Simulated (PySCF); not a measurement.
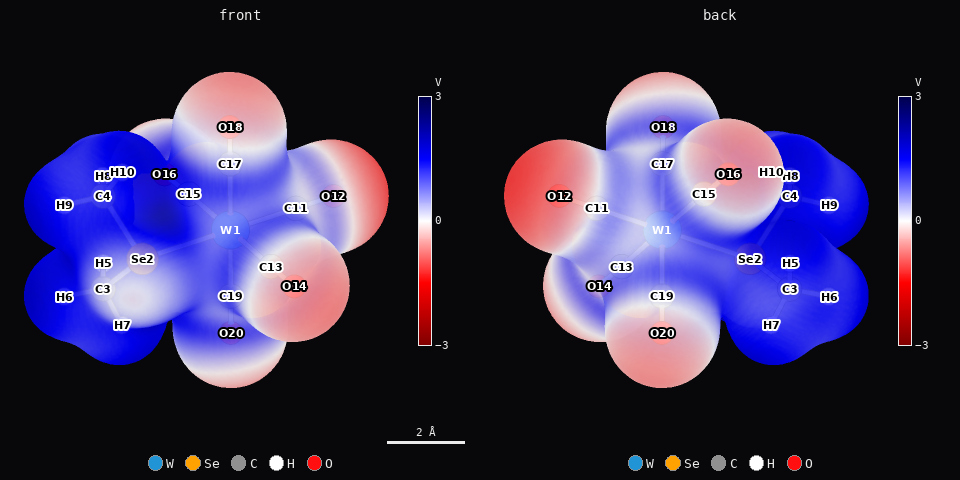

The picture shows: C7H6O5SeW (W(SeMe2)(CO)5). The molecular electrostatic potential painted on the density surface at 0.004 e/bohr³, seen from the front and from behind; the colour scale runs from red (negative) to blue (positive).

Geometry: PBE0-D3(BJ)/def2-SVP; core potentials replace the inner electrons of W.

All numbers below come from PySCF, CAM-B3LYP/def2-SVPD, SCF density, gas phase, scalar-relativistic core potentials on the heavy atoms.

```xyz
20

W     0.6314   -0.0457   -1.1194
Se    0.4010    0.0129    1.5521
C    -0.8888   -1.3816    1.9619
C    -0.7738    1.5205    1.9052
H    -1.7737   -1.2721    1.3215
H    -1.1636   -1.3235    3.0236
H    -0.4003   -2.3423    1.7554
H    -1.6659    1.4543    1.2697
H    -1.0471    1.5279    2.9686
H    -0.2107    2.4298    1.6591
C     0.7990   -0.0926   -3.1137
O     0.8843   -0.1207   -4.2604
C     2.6885   -0.1080   -0.9418
O     3.8302   -0.1382   -0.8635
C    -1.4126    0.0206   -1.2541
O    -2.5596    0.0574   -1.2971
C     0.6981    2.0112   -1.1581
O     0.7278    3.1573   -1.1775
C     0.5684   -2.1036   -1.0784
O     0.5299   -3.2493   -1.0535
```

Q: Where is the surface potential most negative and most positive?

A: The most negative region (about −1.1 V, or −25 kcal/mol for a unit charge) lies over O12, the most positive (about +2.0 V, or +46 kcal/mol for a unit charge) over Se2, C3 and C4. O12 is a likely acceptor of a hydrogen bond.

Q: What dipole moment does the calculation give?

A: Its dipole moment is 5.72 D.

The TDDFT CAM-B3LYP/def2-SVPD run behind this (20 atoms in its input) took 3.7 min of wall time on 2 threads of Intel Xeon Platinum 8488C, with a peak memory of 3.7 GiB. The host was shared, so the time is rough.
